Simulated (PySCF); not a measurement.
# Run report: C$_{5}$H$_{6}$Ti (charge +1), EPR calculation

System: C$_{5}$H$_{6}$Ti, charge +1, multiplicity 2.
Method: UKS PBE0, IGLO-III on C, def2-TZVP-core on Ti, pcH-1 on H, non-relativistic, mean-field spin-orbit, GIAO (PySCF 2.14.0).

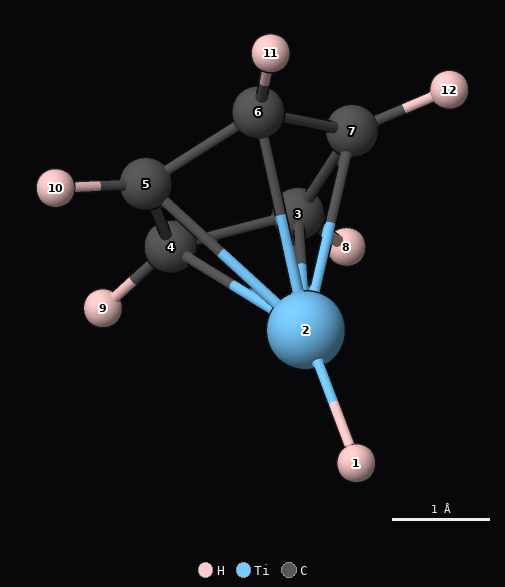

*The structure (ball-and-stick view, seen at a tilt; atoms are numbered from 1 in the order of the input). Sticks mark near contacts.*

Bond lengths as drawn: C–C 1.42 Å, C–H 1.09 Å, C–Ti 2.27 to 2.34 Å and H–Ti 1.70 Å.

**The input**
```
{"job": {"kind": "epr", "xc": "PBE0"}, "charge": 1, "multiplicity": 2}
H      1.251310    -2.256005    -0.941522
Ti     0.474126    -0.858126    -0.365071
C     -1.489347     0.332795    -0.020709
C     -0.859767     0.074596     1.227565
C      0.395902     0.748254     1.232036
C      0.535002     1.418064    -0.016335
C     -0.629793     1.161352    -0.784596
H     -2.462648    -0.046852    -0.339546
H     -1.273364    -0.521613     2.044023
H      1.114670     0.765003     2.054377
H      1.387263     2.025936    -0.328192
H     -0.822996     1.524486    -1.796468
```

The first line tells a small driver script what to run in PySCF; the rest is the geometry in Å.

Machine: 8 threads of Arm Neoverse V1, 24 GiB of memory available, shared host.

**What the program printed**
```
UKS, coarse grid
  cycle   1  E = -1042.78598666  |g| = 6.48e-01
  cycle   2  E = -1034.48366708  |g| = 5.05e+00
  cycle   3  E = -1042.85728288  |g| = 3.97e-01
  cycle   4  E = -1042.91634421  |g| = 8.13e-02
  cycle   5  E = -1042.91903020  |g| = 4.34e-02
  cycle   6  E = -1042.92047586  |g| = 1.31e-02
  cycle   7  E = -1042.92147300  |g| = 1.38e-02
  cycle   8  E = -1042.92057268  |g| = 1.08e-02
  cycle   9  E = -1042.91956320  |g| = 5.37e-03
  cycle  10  E = -1042.91955654  |g| = 3.17e-03
  cycle  11  E = -1042.91957010  |g| = 1.56e-03
  cycle  12  E = -1042.91959467  |g| = 1.89e-03
  cycle  13  E = -1042.91957386  |g| = 1.42e-03
  cycle  14  E = -1042.91956004  |g| = 7.51e-04
  cycle  15  E = -1042.91956037  |g| = 5.61e-04
UKS, final grid
  cycle   1  E = -1042.91961932  |g| = 8.69e-04
  cycle   2  E = -1042.91962026  |g| = 1.74e-03
  cycle   3  E = -1042.91962275  |g| = 6.31e-04
  cycle   4  E = -1042.91962325  |g| = 6.25e-04
  cycle   5  E = -1042.91962011  |g| = 3.28e-04
  cycle   6  E = -1042.91962026  |g| = 2.33e-04
  cycle   7  E = -1042.91962102  |g| = 2.05e-04
  cycle   8  E = -1042.91962194  |g| = 2.19e-04
  cycle   9  E = -1042.91962172  |g| = 1.79e-04
  cycle  10  E = -1042.91962176  |g| = 1.09e-04
  cycle  11  E = -1042.91962195  |g| = 8.84e-05
  cycle  12  E = -1042.91962200  |g| = 7.42e-05
  cycle  13  E = -1042.91962203  |g| = 5.52e-05
  cycle  14  E = -1042.91962204  |g| = 3.35e-05
  cycle  15  E = -1042.91962203  |g| = 3.01e-05
  cycle  16  E = -1042.91962203  |g| = 2.57e-05
E = -1042.91962203 Eh   <S^2> = 0.7562 (exact 0.7500)
g shifts (ppm)      1          2          3
  rmc          -327       -327       -327
  gc             37         37         -9
  oz_so      -25664     -25603        -61
  total      -25954     -25892       -397
hyperfine (MHz)  atom isotope    a_iso     a_fc   dipolar eigenvalues
    0    1H     -43.77     -44.10    -11.15    -11.09     22.24
    1  47Ti    -290.17    -291.82    -33.70     16.81     16.89
    2   13C      -0.88      -0.93     -1.09     -0.46      1.55
    3   13C      -1.53      -1.59     -1.26     -0.47      1.73
    4   13C      -1.68      -1.74     -1.29     -0.48      1.77
    5   13C      -1.16      -1.21     -1.17     -0.46      1.63
    6   13C      -0.62      -0.66     -1.00     -0.49      1.49
    7    1H       6.92       6.91     -2.75     -2.03      4.78
    8    1H       9.15       9.13     -2.80     -2.17      4.96
    9    1H       9.74       9.73     -2.80     -2.21      5.01
   10    1H       7.80       7.79     -2.77     -2.08      4.86
   11    1H       6.16       6.15     -2.72     -1.99      4.72
```

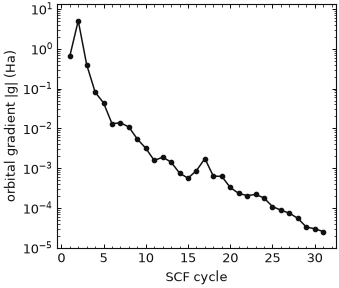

*Convergence of the self-consistent field: orbital gradient |g| against the SCF cycle.*

All cycles printed in the log are drawn one after another.

**Results in brief**

```tsv
quantity	value
outcome	converged
total energy	−1042.919622 hartree
⟨S²⟩	0.756
isotropic g	1.9849
wall time	2.4 min (CPU time 3.1 min)
peak memory	1.5 GiB
```

**Remarks**

DFT tends to underestimate g shifts of metal centres.
